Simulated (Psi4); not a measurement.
# Run report: GeH$_{3}$Cl, polarizability calculation

- system: GeH$_{3}$Cl, SMILES [Cl][GeH3]
- method: B3LYP/cc-pVTZ, RKS (Psi4 1.11)

The geometry comes from this level: PBE0-D4/def2-TZVP.

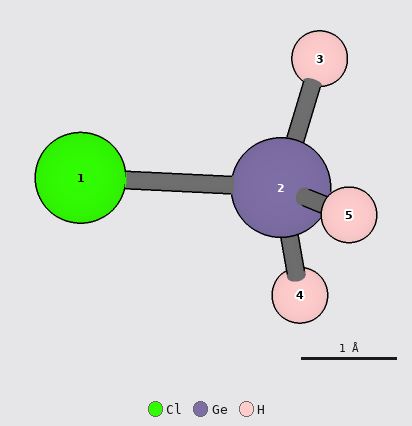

*The input geometry (ball-and-stick view, seen at a tilt; atoms are numbered from 1 in the order of the input). Sticks mark near contacts.*

Bond lengths as drawn: Cl–Ge 2.16 Å and Ge–H 1.53 Å.

The input (calc.in)
```
memory 1600 mb

molecule {
  Cl    -3.54474826    -0.04743213     1.21188136
  Ge     0.30575769    -0.02626719    -0.11451740
  H      0.30311207     1.24003828    -2.71761514
  H      1.16974047    -2.78488939    -0.26569549
  H      1.86043537     1.47946658     1.80790098
  units au
  symmetry c1
}

set puream true
set scf_type pk
set dft_radial_points 35
set dft_spherical_points 110

result, w = properties("b3lyp/cc-pVTZ", properties=['dipole_polarizabilities'], return_wfn=True)
```

Launched with:
```bash
psi4 -i calc.in -o calc.out -n 1
```

What the program printed
```
Psi4 1.11 release

   => Loading Basis Set <=

    Name: CC-PVTZ
    Role: ORBITAL
    Keyword: BASIS

         ---------------------------------------------------------
                                   SCF
                              RKS Reference
                        1 Threads,   1525 MiB Core
         ---------------------------------------------------------

  ==> Geometry <==

    Molecular point group: c1
    Full point group: C1

    Geometry (in Bohr), charge = 0, multiplicity = 1:

       Center              X                  Y                   Z               Mass
    ------------   -----------------  -----------------  -----------------  -----------------
         CL          -2.669121679664    -0.014672500713     0.919439154410    34.968852682000
         GE           1.181384270336     0.006492439287    -0.406959605590    73.921177761000
         H            1.178738650336     1.272797909287    -3.010057345590     1.007825032230
         H            2.045367050336    -2.752129760713    -0.558137695590     1.007825032230
         H            2.736061950336     1.512226209287     1.515458774410     1.007825032230

  Running in c1 symmetry.

  Rotational constants: A =      2.60130  B =      0.14366  C =      0.14366 [cm^-1]
  Rotational constants: A =  77984.95364  B =   4306.94869  C =   4306.93939 [MHz]
  Nuclear repulsion =  176.393822154375727

  Charge       = 0
  Multiplicity = 1
  Electrons    = 52
  Nalpha       = 26
  Nbeta        = 26

  ==> Algorithm <==

  SCF Algorithm Type is PK.
  DIIS enabled.
  MOM disabled.
  Fractional occupation disabled.
  Guess Type is SAD.
  Energy threshold   = 1.00e-06
  Density threshold  = 1.00e-06
  Integral threshold = 1.00e-12

  ==> Primary Basis <==

  Basis Set: CC-PVTZ
    Blend: CC-PVTZ
    Number of shells: 45
    Number of basis functions: 119
    Number of Cartesian functions: 133
    Spherical Harmonics?: true
    Max angular momentum: 3

  ==> DFT Potential <==

   => LibXC <=

    Version 7.1.2

   => Composite Functional: B3LYP <=

    B3LYP Hyb-GGA Exchange-Correlation Functional

    Deriv               =              1
    GGA                 =           TRUE
    Meta                =          FALSE

    Exchange Hybrid     =           TRUE
    MP2 Hybrid          =          FALSE

   => Exchange Functionals <=

    0.0800   Slater exchange
    0.7200         Becke 88

   => Exact (HF) Exchange <=

    0.2000               HF

   => Correlation Functionals <=

    0.1900   Vosko, Wilk & Nusair (VWN5_RPA)
    0.8100   Lee, Yang & Parr

   => LibXC Density Thresholds  <==

    XC_HYB_GGA_XC_B3LYP:  1.00E-15

   => Molecular Quadrature <=

    Radial Scheme          =       TREUTLER
    Pruning Scheme         =           NONE
    Nuclear Scheme         =       TREUTLER

    Blocking Scheme        =         OCTREE
    BS radius alpha        =              1
    Pruning alpha          =              1
    Radial Points          =             35
    Spherical Points       =            110
    Total Points           =          18737
    Total Blocks           =            195
    Max Points             =            252
    Max Functions          =            119
    Weights Tolerance      =       1.00E-15

  ==> Integral Setup <==

  Using in-core PK algorithm.
   Calculation information:
      Number of atoms:                   5
      Number of AO shells:              45
      Number of primitives:            203
      Number of atomic orbitals:       133
      Number of basis functions:       119

      Integral cutoff                 1.00e-12
      Number of threads:                 1

  Performing in-core PK
  Using 50986740 doubles for integral storage.
  We computed 532426 shell quartets total.
  Whereas there are 536130 unique shell quartets.

  ==> DiskJK: Disk-Based J/K Matrices <==

    J tasked:                  Yes
    K tasked:                  Yes
    wK tasked:                  No
    Memory [MiB]:             1083
    Schwarz Cutoff:          1E-12

  Cached 100.0% of DFT collocation blocks in 0.059 [GiB].

  Minimum eigenvalue in the overlap matrix is 2.2374855884E-03.
  Reciprocal condition number of the overlap matrix is 4.5219436771E-04.
    Using symmetric orthogonalization.

  ==> Pre-Iterations <==

  SCF Guess: Superposition of Atomic Densities via on-the-fly atomic UHF (no occupation information).

   -------------------------
    Irrep   Nso     Nmo
   -------------------------
     A        119     119
   -------------------------
    Total     119     119
   -------------------------

  ==> Iterations <==

                        Total Energy        Delta E     RMS |[F,P]|

   @RKS iter SAD: -2535.91399047414643   -2.53591e+03   0.00000e+00
   @RKS iter   1: -2537.81260829602570   -1.89862e+00   1.89718e-02 ADIIS/DIIS
   @RKS iter   2: -2535.13366633331771    2.67894e+00   4.11773e-02 ADIIS/DIIS
   @RKS iter   3: -2539.11856567474069   -3.98490e+00   3.40770e-03 ADIIS/DIIS
   @RKS iter   4: -2539.16385805988739   -4.52924e-02   4.32803e-04 ADIIS/DIIS
   @RKS iter   5: -2539.16538282549936   -1.52477e-03   1.78164e-04 ADIIS/DIIS
   @RKS iter   6: -2539.16562508983861   -2.42264e-04   3.40552e-05 DIIS
   @RKS iter   7: -2539.16563298613983   -7.89630e-06   9.82830e-06 DIIS
   @RKS iter   8: -2539.16563368563720   -6.99497e-07   6.86833e-07 DIIS
  Energy and wave function converged.

  ==> Post-Iterations <==

   Electrons on quadrature grid:
      Ntotal   =   52.0004750120 ; deviation = 4.750e-04

    Orbital Energies [Eh]
    ---------------------

    Doubly Occupied:

       1A   -398.783856     2A   -101.545612     3A    -49.821885
       4A    -44.343125     5A    -44.341685     6A    -44.341685
       7A     -9.451958     8A     -7.212832     9A     -7.206819
      10A     -7.206819    11A     -6.252702    12A     -4.426152
      13A     -4.421601    14A     -4.421599    15A     -1.250442
      16A     -1.247518    17A     -1.247509    18A     -1.243864
      19A     -1.243782    20A     -0.815117    21A     -0.571740
      22A     -0.382618    23A     -0.382590    24A     -0.380583
      25A     -0.312843    26A     -0.312838

    Virtual:

      27A     -0.023434    28A      0.017318    29A      0.040594
      30A      0.040669    31A      0.143976    32A      0.144046
      33A      0.155483    34A      0.161126    35A      0.207064
      36A      0.207255    37A      0.273034    38A      0.283151
      39A      0.283211    40A      0.341514    41A      0.392220
      42A      0.392248    43A      0.413826    44A      0.413881
      45A      0.505074    46A      0.532714    47A      0.532794
      48A      0.584544    49A      0.594064    50A      0.594229
      51A      0.605841    52A      0.765546    53A      0.765778
      54A      0.780934    55A      0.962656    56A      1.001575
      57A      1.001729    58A      1.048875    59A      1.049180
      60A      1.102415    61A      1.109913    62A      1.109936
      63A      1.175776    64A      1.257367    65A      1.257498
      66A      1.291750    67A      1.291799    68A      1.298840
      69A      1.333882    70A      1.395835    71A      1.462033
      72A      1.462105    73A      1.728078    74A      1.728288
      75A      1.760244    76A      1.928934    77A      1.932251
      78A      1.996085    79A      1.996102    80A      2.031442
      81A      2.089030    82A      2.092761    83A      2.136922
      84A      2.138932    85A      2.256958    86A      2.256978
      87A      2.282156    88A      2.338485    89A      2.404218
      90A      2.404265    91A      2.725175    92A      2.725632
      93A      2.849138    94A      3.120804    95A      3.182086
      96A      3.184783    97A      3.300312    98A      3.311934
      99A      3.312754   100A      3.429520   101A      3.460958
     102A      3.462093   103A      3.597024   104A      3.600210
     105A      3.611493   106A      3.651964   107A      3.807994
     108A      3.808576   109A      3.850891   110A      3.933795
     111A      4.015069   112A      4.015732   113A      4.038402
     114A      4.123143   115A      4.123851   116A      4.642654
     117A      4.642956   118A      4.751429   119A      4.907617

    Final Occupation by Irrep:
              A
    DOCC [    26 ]
    NA   [    26 ]
    NB   [    26 ]

  @RKS Final Energy: -2539.16563368563720

   => Energetics <=

    Nuclear Repulsion Energy =            176.3938221543757265
    One-Electron Energy =               -3883.2727857976715313
    Two-Electron Energy =                1254.9913321901690324
    DFT Exchange-Correlation Energy =     -87.2780022325105875
    Empirical Dispersion Energy =           0.0000000000000000
    VV10 Nonlocal Energy =                  0.0000000000000000
    Total Energy =                      -2539.1656336856372036

Computation Completed

Properties will be evaluated at   0.000000,   0.000000,   0.000000 [a0]

Properties computed using the B3LYP density matrix

 Multipole Moments:

 ------------------------------------------------------------------------------------
     Multipole            Electronic (a.u.)      Nuclear  (a.u.)        Total (a.u.)
 ------------------------------------------------------------------------------------

 L = 1.  Multiply by 2.5417464519 to convert [e a0] to [Debye]
 Dipole X            :          2.3399881           -1.6106043            0.7293839
 Dipole Y            :          0.0126851           -0.0087801            0.0039050
 Dipole Z            :         -0.8062212            0.5550220           -0.2511993
 Magnitude           :                                                    0.7714384

 ------------------------------------------------------------------------------------

         ---------------------------------------------------------
                       CPSCF Linear Response Solver
         ---------------------------------------------------------

   ==> Requested Responses <==

    Dipole polarizabilities

   ==> Coupled-Perturbed RKS Solver <==

    Maxiter             =         100
    Convergence         =   1.000E-06
    Number of equations =           3
   -----------------------------------------------------
     Iter   Residual RMS      Max RMS  Remain  Time [s]
   -----------------------------------------------------
    Guess      2.683e+00    2.703e+00       3         1
        1      8.025e-01    1.032e+00       3         2
        2      2.185e-01    2.924e-01       3         3
        3      5.908e-02    8.643e-02       3         4
        4      1.105e-02    1.642e-02       3         5
        5      1.711e-03    2.471e-03       3         6
        6      4.152e-04    5.937e-04       3         7
        7      8.225e-05    1.192e-04       3         9
        8      1.579e-05    2.339e-05       3        10
        9      2.515e-06    3.669e-06       2        11
       10      8.194e-07    9.047e-07       0        11
   -----------------------------------------------------

    Solver has converged.

   ==> Response Properties <==

    => Dipole polarizabilities <=

              X          Y          Z
    ----- ---------- ---------- ----------
      X     48.53277    0.05827   -3.72327
      Y      0.05826   37.71707   -0.02077
      Z     -3.72327   -0.02078   39.00091

	total time  =         47 seconds =       0.78 minutes

    Psi4 run time: 0:00:47.39
```

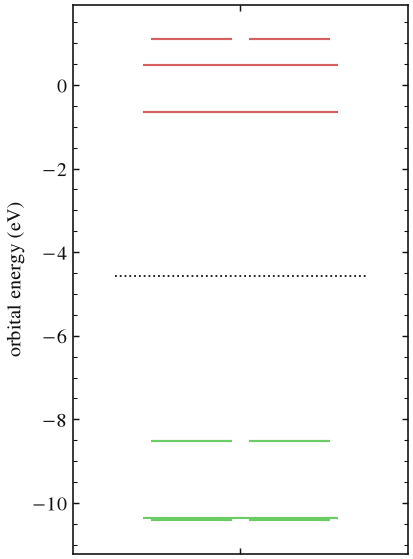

*Orbital energies near the frontier; the dotted line parts filled from empty levels, and levels within 0.02 eV of each other stand side by side.*

Highest filled −8.51 eV, lowest empty −0.64 eV, 7.87 eV apart.

Summary

| quantity | value |
| --- | --- |
| outcome | converged |
| total energy | −2539.165634 hartree |
| basis functions | 119 |
| HOMO | −8.51 eV |
| LUMO | −0.64 eV |
| dipole moment | 1.96 D |
| hardware | 1 thread of Intel Xeon @ 2.60GHz (Ice Lake), 24 GiB of memory available, shared host |
| wall time | 49 s |
| peak memory | 1.4 GiB |
